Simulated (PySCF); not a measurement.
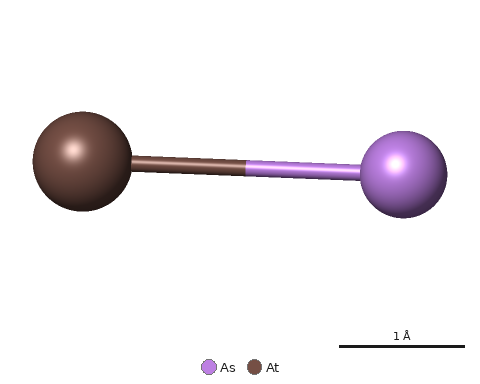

A diatomic species, drawn at its LC-wPBE/cc-pVDZ(-PP) (UKS) bond length. Charge 0, triplet. Singly occupied orbitals: π↑↑. Program: PySCF 2.14.0; As cc-pVDZ-PP with ECP10, At cc-pVDZ-PP with ECP60; scalar-relativistic core potentials.

Give the equilibrium distance, the harmonic wavenumber and the dissociation energy to ground-configuration atoms with HF/cc-pVDZ(-PP) (UHF); LC-wPBE/cc-pVDZ(-PP) (UKS).

The species is AsAt.

```json
{"level": "HF/cc-pVDZ(-PP) (UHF)", "r_e (Å)": "2.649", "ω_e (cm⁻¹)": "206", "D_e (eV)": "0.63"}
{"level": "LC-wPBE/cc-pVDZ(-PP) (UKS)", "r_e (Å)": "2.576", "ω_e (cm⁻¹)": "238", "D_e (eV)": "1.78"}
```
